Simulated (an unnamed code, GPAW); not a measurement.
# Ballistic transport through a Pd chain with one Cu atom in line, from relaxation to T(E), part 3 of 4

Wanted: T(E) of a Pd chain with one Cu atom in line at a relaxed geometry in two programs, beside the unrelaxed structure.

GPAW 26.7.0 and the unnamed code; unnamed-code plane waves; relaxation of the junction with the lead ends held (the session's first sound run).

So far, transmission at the Fermi level (one spin): step 3 (plane waves, PBE) 1.59.

## 4. GPAW, dzp

Localised orbitals split the wire into layers that couple to their neighbours alone, which is what the Green's function method needs; double zeta with polarisation is the usual level for numbers.

This step: GPAW LCAO, PAW setups; Landauer transmission from Green's functions with principal layers (ASE), zero bias (GPAW 26.7.0).

Input file run.py:

```python
import json
import numpy as np
from ase import Atoms
from ase.transport.calculators import TransportCalculator
from gpaw import GPAW, FermiDirac
from gpaw.lcao.tools import get_lcao_hamiltonian
from scipy.linalg import eigh

# The junction with lead layers at both ends, along the third cell vector
device = Atoms(
    ['Pd', 'Pd', 'Pd', 'Pd', 'Pd', 'Pd', 'Pd', 'Pd', 'Cu', 'Pd', 'Pd', 'Pd', 'Pd', 'Pd', 'Pd', 'Pd', 'Pd'],
    positions=[
        [4.50000, 4.50000, 1.25000],
        [4.50000, 4.50000, 3.75000],
        [4.50000, 4.50000, 6.25000],
        [4.50000, 4.50000, 8.75000],
        [4.50000, 4.50000, 11.25000],
        [4.50000, 4.50000, 13.75000],
        [4.52742, 4.68509, 16.27844],
        [4.42788, 4.01561, 18.78061],
        [4.51599, 4.72088, 21.12235],
        [4.48727, 4.01314, 23.46721],
        [4.49995, 4.68993, 25.96752],
        [4.50000, 4.50000, 28.49600],
        [4.50000, 4.50000, 30.99600],
        [4.50000, 4.50000, 33.49600],
        [4.50000, 4.50000, 35.99600],
        [4.50000, 4.50000, 38.49600],
        [4.50000, 4.50000, 40.99600]],
    cell=[[9.0, 0.0, 0.0], [0.0, 9.0, 0.0], [0.0, 0.0, 42.246]],
    pbc=True)

# One principal layer of the lead: the first 5 atoms of the device
lead = Atoms(
    ['Pd', 'Pd', 'Pd', 'Pd', 'Pd'],
    positions=[
        [4.50000, 4.50000, 1.25000],
        [4.50000, 4.50000, 3.75000],
        [4.50000, 4.50000, 6.25000],
        [4.50000, 4.50000, 8.75000],
        [4.50000, 4.50000, 11.25000]],
    cell=[[9.0, 0.0, 0.0], [0.0, 9.0, 0.0], [0.0, 0.0, 12.5]],
    pbc=True)

settings = dict(mode='lcao', basis='dzp', xc='PBE', h=0.2,
                occupations=FermiDirac(0.1), maxiter=250,
                mixer=dict(beta=0.1, nmaxold=8, weight=100.0),
                convergence=dict(density=0.0001))
energies = np.arange(-2, 2 + 1e-9, 0.025)
eta = 0.0001
n1, n2 = 1, 1
# k and -k transmit alike, so half of the mesh across the current serves
mesh = [(i, j) for i in range(n1) for j in range(n2) if (i, j) <= (-i % n1, -j % n2)]
weights = np.array([1 if (i, j) == (-i % n1, -j % n2) else 2 for i, j in mesh]) / (n1 * n2)


def ground_state(atoms, size, txt):
    atoms.calc = GPAW(kpts={'size': size, 'gamma': True}, symmetry={'tolerance': 1e-3}, txt=txt, **settings)
    atoms.get_potential_energy()
    return atoms.calc.get_fermi_level()


def blocks(atoms, fermi, points, nz, cells):
    """H - E_F S and S between cell 0 and the cells above it, at each point across the current."""
    kz = np.arange(nz) / nz
    calc = atoms.calc.fixed_density(kpts=[(*k, z) for k in points for z in kz], symmetry='off', txt=None)
    H, S = get_lcao_hamiltonian(calc)
    H = (H - fermi * S).reshape(len(H), len(points), nz, *S.shape[1:])
    S = S.reshape(H.shape[1:])
    phases = [np.exp(-2j * np.pi * kz * R) / nz for R in cells]
    return [(np.einsum('skzij,z->ksij', H, p), np.einsum('kzij,z->kij', S, p)) for p in phases]


def pair(a, b):
    return np.block([[a, b], [b.T.conj(), a]])


def count_channels(h, s, cells, nk=240):
    """Half the number of times that the lead's bands cross each energy, unfolded to its shortest repeat."""
    b = len(h) // cells
    bands = []
    for k in (np.arange(nk + 1) + 0.5) / nk:
        hk, sk = h[:b, :b].copy(), s[:b, :b].copy()
        for R in range(1, cells):
            phase, block = np.exp(2j * np.pi * k * R), slice(R * b, (R + 1) * b)
            hk += h[:b, block] * phase + (h[:b, block] * phase).T.conj()
            sk += s[:b, block] * phase + (s[:b, block] * phase).T.conj()
        w, u = eigh(sk)
        x = u[:, w > 1e-5] / w[w > 1e-5]**0.5  # drop near-dependent combinations
        bands.append(np.r_[eigh(x.T.conj() @ hk @ x, eigvals_only=True), [1e9] * (w <= 1e-5).sum()])
    below = np.array(bands)[:, :, None] < energies
    return (below[1:] != below[:-1]).sum((0, 1)) / 2


fermi_lead = ground_state(lead, (1, 1, 9), 'lead.txt')
fermi_device = ground_state(device, (1, 1, 2), 'device.txt')
T, channels, eigen, tail, misfit, shifts = [], [], [], 0.0, 0.0, []
for first in range(0, len(mesh), 384):
    points = [(i / n1, j / n2) for i, j in mesh[first:first + 384]]
    (H0k, S0k), (H1k, S1k), (H2k, _) = blocks(lead, fermi_lead, points, 5, range(3))
    [(Hk, Sk)] = blocks(device, fermi_device, points, 2, [0])
    tail = max(tail, abs(H2k).max())
    for H0, S0, H1, S1, H, S in zip(H0k, S0k, H1k, S1k, Hk, Sk):
        n = len(S0)
        # Shift the lead onto the potential of the device's first layer
        shift = ((H[:, 0, 0] - H0[:, 0, 0]) / S0[0, 0]).real.mean()
        shifts.append(shift)
        misfit = max(misfit, abs(H[:, :n, :n] - H0 - shift * S0).max())
        Tk, Ck, Ek = [], [], []
        for s in range(len(H)):
            t = s % len(H0)  # a lead without moments serves both spins
            h1, s1 = pair(H0[t] + shift * S0, H1[t] + shift * S1), pair(S0, S1)
            leads = dict(h1=h1, s1=s1, energies=energies, eta=eta, eta1=eta, eta2=eta)
            calc = TransportCalculator(h=H[s], s=S, eigenchannels=3, **leads)
            Tk.append(calc.get_transmission())
            Ek.append(np.sort(calc.eigenchannels_ne, axis=0)[::-1])
            Ck.append(count_channels(h1, s1, 10))
        T.append(Tk)
        channels.append(Ck)
        eigen.append(Ek)
T, channels = np.array(T), np.array(channels)
mean, open_channels = np.einsum('kse,k->se', T, weights), np.einsum('kse,k->se', channels, weights)

print(f'basis functions: device {len(S)}, principal layer {n}')
print(f'Fermi level: lead {fermi_lead:.4f} eV, device {fermi_device:.4f} eV; lead shifted by {np.mean(shifts):.4f} eV')
print(f'largest coupling past the next layer {tail:.2e} eV, largest misfit of the first layer {misfit:.3f} eV')
print('  E-E_F (eV)   ' + 'T (one spin)  channels')
for e, t, c in zip(energies, mean.T, open_channels.T):
    print(f'{e:10.3f}  ', *[f'{x:11.4e}' for x in t], *[f'{x:9.4f}' for x in c])

kT = 8.617333e-5 * 300
fine = np.linspace(energies[0], energies[-1], 4001)
both = np.exp(np.interp(fine, energies, np.log(np.maximum(mean.sum(0) * 2 / len(mean), 1e-30))))
fermi = lambda mu: 1 / (1 + np.exp(np.clip((fine - mu) / kT, -200, 200)))
slope = fermi(0) * (1 - fermi(0)) / kT
G = np.trapezoid(both * slope, fine) / 2
seebeck = -np.trapezoid(both * slope * fine, fine) / (2 * G * 300) * 1e6
print(f'conductance at 300 K: {G:.5g} G0 a cell; thermopower {seebeck:.4g} uV/K')
bias = [0.1, 0.2, 0.5, 1.0, 1.5, 2.0]
current = [38.74 * np.trapezoid(both * (fermi(V / 2) - fermi(-V / 2)), fine) for V in bias]
for V, I in zip(bias, current):
    print(f'current from the zero-bias T(E) at {V} V: {I:.5g} uA')
zero = abs(energies).argmin()
json.dump(dict(energies=energies.tolist(), T=mean.tolist(), channels=open_channels.tolist(), G=G, seebeck=seebeck,
               bias=bias, current=current, tail=tail, misfit=misfit, shift=np.mean(shifts), n_device=len(S), n_lead=n,
               fermi=[fermi_lead, fermi_device], energy=device.get_potential_energy(),
               moments=device.get_magnetic_moments().tolist(), mesh=mesh, weights=weights.tolist(),
               T_k=T[:, :, zero].tolist(), eigen=np.array(eigen[0]).tolist()), open('result.json', 'w'))
```

The run is started by

```bash
> OMP_NUM_THREADS=1 OPENBLAS_NUM_THREADS=1 python run.py
```

Output:

```text
basis functions: device 447, principal layer 135
Fermi level: lead -4.0202 eV, device -3.9901 eV; lead shifted by -0.0021 eV
largest coupling past the next layer 1.07e-04 eV, largest misfit of the first layer 0.012 eV
  E-E_F (eV)   T (one spin)  channels
    -2.000    1.0701e+00    3.0000
    -1.975    1.1037e+00    3.0000
    -1.950    1.1510e+00    3.0000
    -1.925    1.2155e+00    3.0000
    -1.900    1.3011e+00    3.0000
    -1.875    1.4036e+00    3.0000
    -1.850    1.5199e+00    3.0000
    -1.825    1.6396e+00    3.0000
    -1.800    1.7513e+00    3.0000
    -1.775    1.8466e+00    3.0000
    -1.750    1.9227e+00    3.0000
    -1.725    1.9816e+00    3.0000
    -1.700    2.0278e+00    3.0000
    -1.675    2.0667e+00    3.0000
    -1.650    2.1030e+00    3.0000
    -1.625    2.1406e+00    3.0000
[...]
1.825    9.9805e-01    1.0000
     1.850    9.9810e-01    1.0000
     1.875    9.9814e-01    1.0000
     1.900    9.9817e-01    1.0000
     1.925    9.9820e-01    1.0000
     1.950    9.9821e-01    1.0000
     1.975    9.9821e-01    1.0000
     2.000    9.9821e-01    1.0000
conductance at 300 K: 1.5046 G0 a cell; thermopower 18.72 uV/K
current from the zero-bias T(E) at 0.1 V: 11.623 uA
current from the zero-bias T(E) at 0.2 V: 23.066 uA
current from the zero-bias T(E) at 0.5 V: 56.82 uA
current from the zero-bias T(E) at 1.0 V: 111.63 uA
current from the zero-bias T(E) at 1.5 V: 176.41 uA
current from the zero-bias T(E) at 2.0 V: 239.55 uA
```

This step gave:

```yaml
conductance: 1.505 G₀
largest_coupling_past_the_next_principal_layer: 1.07e-4 eV
largest_misfit_of_the_first_principal_layer: 0.01164 eV
shift_that_aligns_the_lead: -0.002136 eV
basis_functions_of_the_junction: 447
basis_functions_of_a_principal_layer: 135
transmission_at_the_fermi_level_one_spin: 1.519
```

One spin. Transmission, zone mean against energy, zero at the Fermi level:

```csv
energy (eV),"transmission, zone mean"
-2.000,1.07
-1.800,1.75
-1.600,2.18
-1.400,2.71
-1.200,2.97
-1.125,2.98
-1.000,2.89
-0.825,2.28
-0.800,2.18
-0.600,2.80
-0.575,2.86
-0.400,1.61
-0.325,2.15
-0.200,1.98
0.000,1.52
0.200,0.915
0.400,0.932
0.600,0.954
0.800,0.971
1.000,0.982
1.200,0.990
1.400,0.995
1.600,0.997
1.800,0.998
2.000,0.998
```

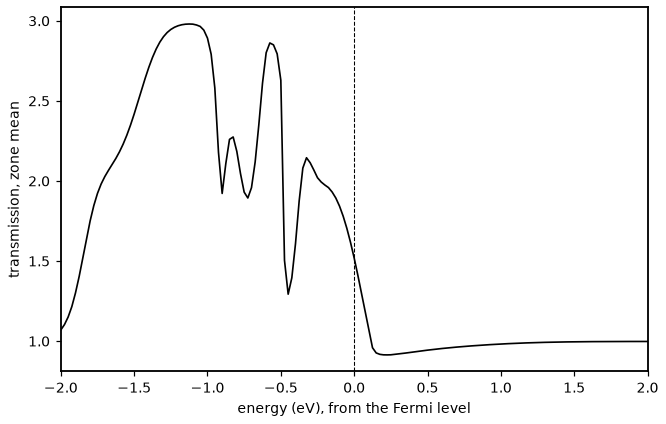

Transmission, zone mean, plotted against energy.

Crossings of the lead's bands, unfolded to its shortest repeat. The open channels, zone mean by energy, zero at the Fermi level:

```csv
energy (eV),"open channels, zone mean"
-2.0000,3
-1.7500,3
-1.5000,3
-1.2500,3
-1.0000,5
-0.7500,5
-0.5000,5
-0.2500,4
0.0000,4
0.2500,1
0.5000,1
0.7500,1
1.0000,1
1.2500,1
1.5000,1
1.7500,1
2.0000,1
```

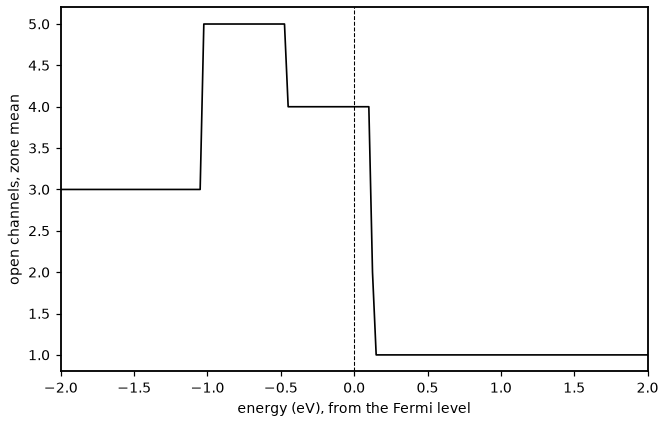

Open channels, zone mean against energy.

Not self-consistent under bias; the bias window is split evenly. Table of current through one cell, from the zero-bias transmission by bias:

```csv
bias (V),"current through one cell, from the zero-bias transmission (μA)"
0.100,11.6
0.200,23.1
0.500,56.8
1.000,112
1.500,176
2.000,240
```

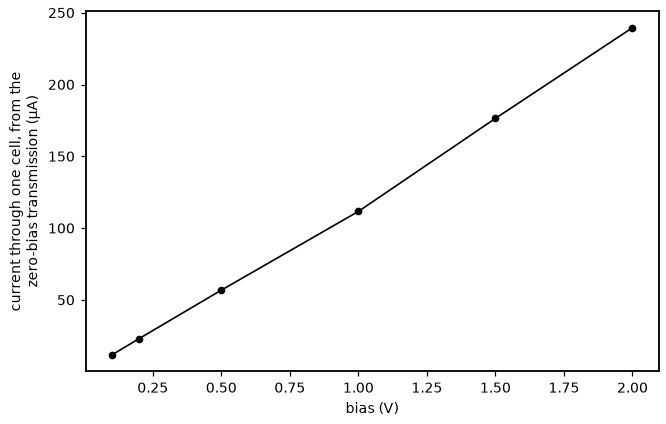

Current through one cell, from the zero-bias transmission against bias.

The transmission of the three most open eigenchannels by energy, zero at the Fermi level:

```csv
energy (eV),channel 1,channel 2,channel 3
-2.000,0.998,0.0705,0.00209
-1.500,0.994,0.993,0.431
-1.000,0.993,0.964,0.935
-0.500,0.982,0.933,0.660
0.000,0.955,0.378,0.157
0.500,0.944,6.3e-7,0
1.000,0.982,6.6e-7,0
1.500,0.996,7.0e-7,0
2.000,0.998,7.4e-7,0
```

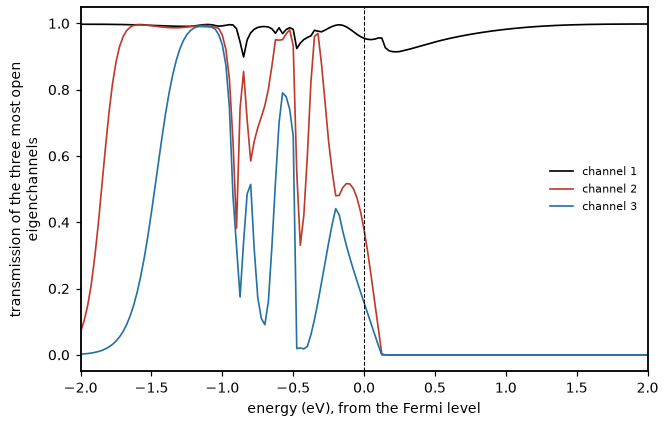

Transmission of the three most open eigenchannels, plotted against energy.

At the Fermi level T is 1.52 against 1.59 in plane waves. Couplings past the next layer reach 1.1e-4 eV, small enough to drop; the matrix elements of the cell's first layer differ from the bulk lead's by up to 0.012 eV. That layer keeps its own values in the calculation, and only beyond it is the lead taken as perfect. The Fermi levels of lead and junction count from different zeros of potential, one for each periodic cell; with both set to zero, the small remaining shift is what aligns them. By hand: G = 1.505 × 77.48 μS = 117 μS, a resistance of 8.58 kΩ; at 0.1 V a linear junction would pass 11.7 μA, and the integral over the bias window gives 11.6 μA.

## 5. Single-zeta polarised basis

One radial function a shell plus polarisation makes the matrices smaller; the question is what that costs.

run.py, as its differences from that of step 4:

```diff
@@ -44,3 +44,3 @@
 
-settings = dict(mode='lcao', basis='dzp', xc='PBE', h=0.2,
+settings = dict(mode='lcao', basis='szp(dzp)', xc='PBE', h=0.2,
                 occupations=FermiDirac(0.1), maxiter=250,
```

Output:

```text
basis functions: device 249, principal layer 75
Fermi level: lead -4.1832 eV, device -4.1507 eV; lead shifted by -0.0019 eV
largest coupling past the next layer 1.09e-04 eV, largest misfit of the first layer 0.021 eV
  E-E_F (eV)   T (one spin)  [channel counts left out]
    -2.000    1.0760e+00
    -1.975    1.1080e+00
    -1.950    1.1513e+00
[...]
1.975    9.9700e-01
     2.000    9.9707e-01
conductance at 300 K: 1.2395 G0 a cell; thermopower 34.55 uV/K
current from the zero-bias T(E) at 0.1 V: 9.5901 uA
current from the zero-bias T(E) at 0.2 V: 19.253 uA
current from the zero-bias T(E) at 0.5 V: 49.543 uA
current from the zero-bias T(E) at 1.0 V: 102.39 uA
current from the zero-bias T(E) at 1.5 V: 166.12 uA
current from the zero-bias T(E) at 2.0 V: 250.34 uA
```

Numbers from this step:

* conductance: 1.239 G₀
* largest coupling past the next principal layer: 1.09e-4 eV
* largest misfit of the first principal layer: 0.02069 eV
* shift that aligns the lead: -0.001868 eV
* basis functions of the junction: 249
* basis functions of a principal layer: 75
* transmission at the Fermi level (one spin): 1.269

The conductance, 1.24 G₀, lies 18 % below that of the dzp run.

## 6. Minimal basis

The minimal basis is the cheapest rung: no second zeta and no polarisation.

run.py, as its differences from that of step 5:

```diff
@@ -44,3 +44,3 @@
 
-settings = dict(mode='lcao', basis='szp(dzp)', xc='PBE', h=0.2,
+settings = dict(mode='lcao', basis='sz(dzp)', xc='PBE', h=0.2,
                 occupations=FermiDirac(0.1), maxiter=250,
```

Output:

```text
basis functions: device 198, principal layer 60
Fermi level: lead -4.1979 eV, device -4.1572 eV; lead shifted by -0.0005 eV
largest coupling past the next layer 1.09e-04 eV, largest misfit of the first layer 0.010 eV
  E-E_F (eV)   T (one spin)  [channel counts left out]
    -2.000    1.1354e+00
    -1.975    1.1890e+00
    -1.950    1.2598e+00
[...]
1.975    9.8767e-01
     2.000    9.8780e-01
conductance at 300 K: 1.2854 G0 a cell; thermopower 29.82 uV/K
current from the zero-bias T(E) at 0.1 V: 9.936 uA
current from the zero-bias T(E) at 0.2 V: 19.847 uA
current from the zero-bias T(E) at 0.5 V: 50.329 uA
current from the zero-bias T(E) at 1.0 V: 102.32 uA
current from the zero-bias T(E) at 1.5 V: 160.23 uA
current from the zero-bias T(E) at 2.0 V: 230.85 uA
```

This step gave:

* conductance: 1.285 G₀
* largest misfit of the first principal layer: 0.009732 eV
* shift that aligns the lead: -4.89e-4 eV
* basis functions of the junction: 198
* basis functions of a principal layer: 60
* transmission at the Fermi level (one spin): 1.308

The conductance, 1.29 G₀, lies 15 % below that of the dzp run.

## 7. RPBE in the dzp basis: xc = "RPBE"

Back in the dzp basis, the functional changes from PBE to RPBE, to set the spread between functionals beside that between bases.

run.py, as its differences from that of step 6:

```diff
@@ -44,3 +44,3 @@
 
-settings = dict(mode='lcao', basis='sz(dzp)', xc='PBE', h=0.2,
+settings = dict(mode='lcao', basis='dzp', xc='RPBE', h=0.2,
                 occupations=FermiDirac(0.1), maxiter=250,
```

Output:

```text
basis functions: device 447, principal layer 135
Fermi level: lead -3.8685 eV, device -3.8383 eV; lead shifted by -0.0013 eV
largest coupling past the next layer 1.02e-04 eV, largest misfit of the first layer 0.012 eV
  E-E_F (eV)   T (one spin)  [channel counts left out]
    -2.000    1.0682e+00
    -1.975    1.1009e+00
    -1.950    1.1471e+00
[...]
1.975    9.9816e-01
     2.000    9.9816e-01
conductance at 300 K: 1.4879 G0 a cell; thermopower 19.48 uV/K
current from the zero-bias T(E) at 0.1 V: 11.489 uA
current from the zero-bias T(E) at 0.2 V: 22.781 uA
current from the zero-bias T(E) at 0.5 V: 56.059 uA
current from the zero-bias T(E) at 1.0 V: 109.78 uA
current from the zero-bias T(E) at 1.5 V: 173.37 uA
current from the zero-bias T(E) at 2.0 V: 237.08 uA
```

Numbers from this step:

| Property | Result |
| --- | --- |
| conductance | 1.488 G₀ |
| largest coupling past the next principal layer | 1.02e-4 eV |
| largest misfit of the first principal layer | 0.01202 eV |
| shift that aligns the lead | -0.001321 eV |
| basis functions of the junction | 447 |
| basis functions of a principal layer | 135 |
| transmission at the Fermi level (one spin) | 1.505 |

One spin. Table of transmission, zone mean by energy, zero at the Fermi level:

```csv
energy (eV),"transmission, zone mean"
-2.000,1.07
-1.800,1.74
-1.600,2.18
-1.400,2.71
-1.200,2.97
-1.125,2.98
-1.000,2.88
-0.825,2.36
-0.800,2.27
-0.600,2.81
-0.575,2.83
-0.400,1.74
-0.325,2.12
-0.200,1.94
0.000,1.51
0.200,0.906
0.400,0.927
0.600,0.951
0.800,0.968
1.000,0.981
1.200,0.989
1.400,0.994
1.600,0.997
1.800,0.998
2.000,0.998
```

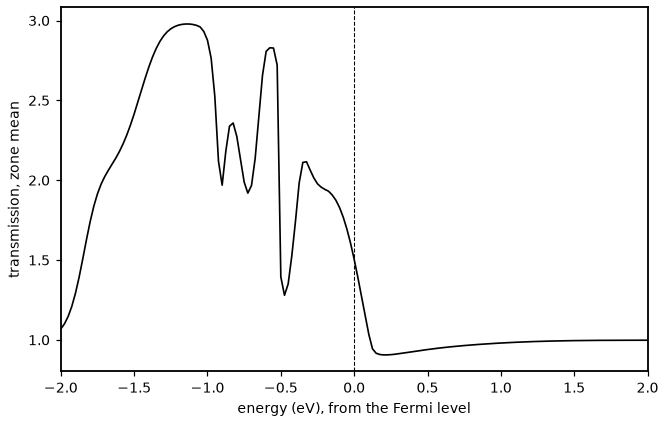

Transmission, zone mean, plotted against energy.

The conductance, 1.49 G₀, lies 1.1 % below that of the dzp run.

## 8. The structure as built: geometry = "as built"

The dzp basis with PBE on the structure as first built shows what the relaxation was worth.

run.py, as its differences from that of step 7:

```diff
@@ -18,7 +18,7 @@
         [4.50000, 4.50000, 13.75000],
-        [4.52742, 4.68509, 16.27844],
-        [4.42788, 4.01561, 18.78061],
-        [4.51599, 4.72088, 21.12235],
-        [4.48727, 4.01314, 23.46721],
-        [4.49995, 4.68993, 25.96752],
+        [4.50000, 4.50000, 16.25000],
+        [4.50000, 4.50000, 18.75000],
+        [4.50000, 4.50000, 21.12300],
+        [4.50000, 4.50000, 23.49600],
+        [4.50000, 4.50000, 25.99600],
         [4.50000, 4.50000, 28.49600],
@@ -44,3 +44,3 @@
 
-settings = dict(mode='lcao', basis='dzp', xc='RPBE', h=0.2,
+settings = dict(mode='lcao', basis='dzp', xc='PBE', h=0.2,
                 occupations=FermiDirac(0.1), maxiter=250,
```

Output:

```text
basis functions: device 447, principal layer 135
Fermi level: lead -4.0202 eV, device -4.0044 eV; lead shifted by -0.0005 eV
largest coupling past the next layer 1.07e-04 eV, largest misfit of the first layer 0.047 eV
  E-E_F (eV)   T (one spin)  channels
    -2.000    2.8674e+00    3.0000
    -1.975    2.8868e+00    3.0000
    -1.950    2.9060e+00    3.0000
[...]
1.975    9.9224e-01    1.0000
     2.000    9.9276e-01    1.0000
conductance at 300 K: 2.6519 G0 a cell; thermopower 12.26 uV/K
current from the zero-bias T(E) at 0.1 V: 20.313 uA
current from the zero-bias T(E) at 0.2 V: 39.188 uA
current from the zero-bias T(E) at 0.5 V: 85.037 uA
current from the zero-bias T(E) at 1.0 V: 154.97 uA
current from the zero-bias T(E) at 1.5 V: 229.26 uA
current from the zero-bias T(E) at 2.0 V: 296.23 uA
```

This step gave:

- conductance: 2.652 G₀
- largest coupling past the next principal layer: 1.07e-4 eV
- largest misfit of the first principal layer: 0.04679 eV
- shift that aligns the lead: -4.76e-4 eV
- transmission at the Fermi level (one spin): 2.728

The conductance, 2.65 G₀, lies 76 % above that of the dzp run.

(Part 3 of 4 ends here.)

[Logs are printed without paths, hosts, clocks, repeated set-up lines and the standing remarks that a program may print on its own settings, such as how far it seeks lower states.]

[Hosts, paths, dates, database ids (printed as entryN), source tags and the programs' standing remarks are cut or masked in the printed files.]
